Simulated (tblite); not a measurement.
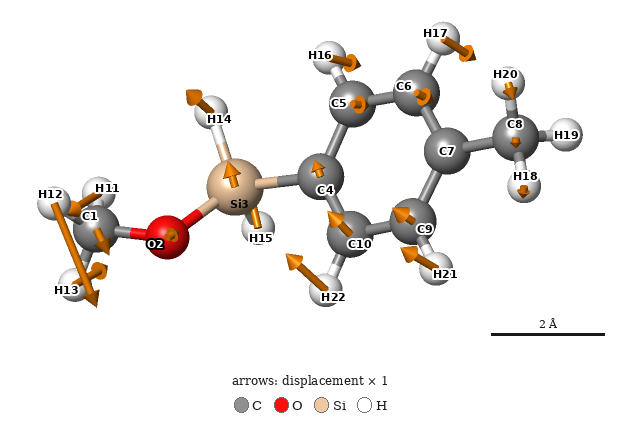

This is a relaxation of C8H12OSi. The starting structure is drawn; orange arrows show the displacements, at their true length. The two geometries are superimposed by the best rigid fit.

Style: ball-and-stick. Shown at a tilt.

Level of theory: tblite, GFN2-xTB geometry optimisation, gas phase. 

Q: Which element moves most?

A: Hydrogen: up to 2.01 Å, against 0.64 Å for carbon.

Q: What happened in the run?

A: After 179 geometry steps the energy has fallen by 0.472 eV. H12 moves most after the best rigid fit: 2.01 Å. By element the largest moves are H 2.01 Å, C 0.64 Å, Si 0.49 Å, O 0.33 Å. Near-neighbour distances that change, for instance: O2–Si3 1.692 → 1.623 Å, C4–C10 1.362 → 1.390 Å, C1–H12 1.119 → 1.091 Å, C8–H18 1.109 → 1.087 Å. Bond angles that change, for instance: C1–O2–Si3 112.5° → 127.5°, O2–Si3–C4 111.6° → 103.3°, H18–C8–H20 113.4° → 108.3°. Among other motions, torsion angles change about C1–O2 by about 70°, Si3–C4 by about 45°, C7–C8 by about 30°.

Run time: the GFN2-xTB geometry optimisation behind this (22 atoms in its input) took 2.9 s of wall time on one thread of Arm Neoverse N1, with a peak memory of 0.18 GiB. The host was shared with other jobs, which can slow a run.
